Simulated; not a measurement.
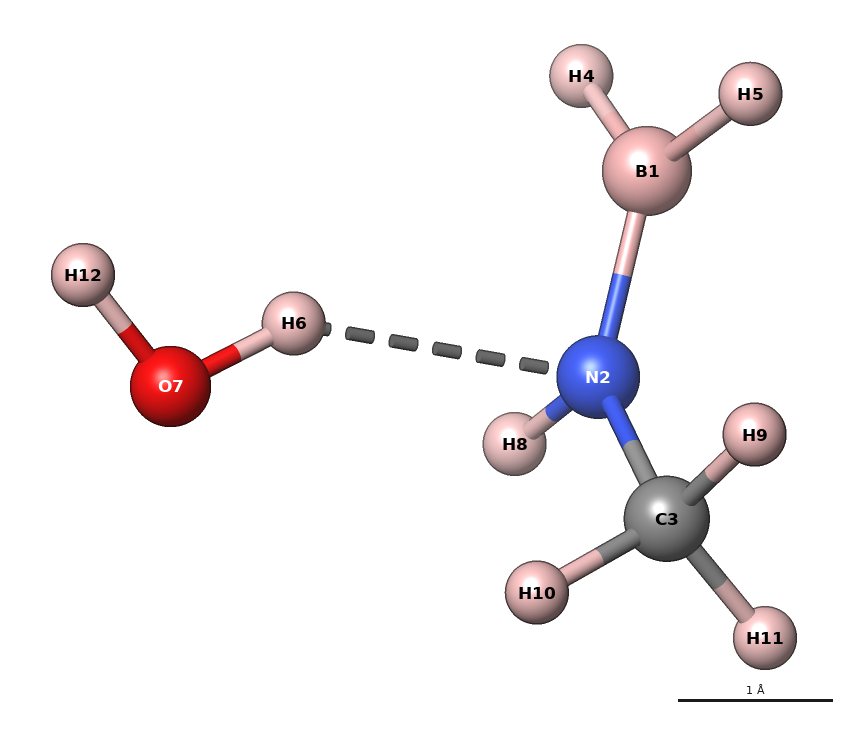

Broken lines mark hydrogen bonds. Computed geometry: PBE0-D4/def2-TZVP optimisation.

Tabulate the hydrogen bonds (donors O, N, F, S, Cl) with their geometry.

```csv
D–H···A,D–H (Å),H···A (Å),angle (°),kind
O7–H6···N2,0.96,2.23,146,intermolecular
```

Time and hardware: the PBE0-D4/def2-TZVP run behind this (12 atoms in its input) needed 4.2 min of wall time on 4 threads of Intel Xeon at 2.5 GHz. The host was shared with other jobs. The program was a development build.
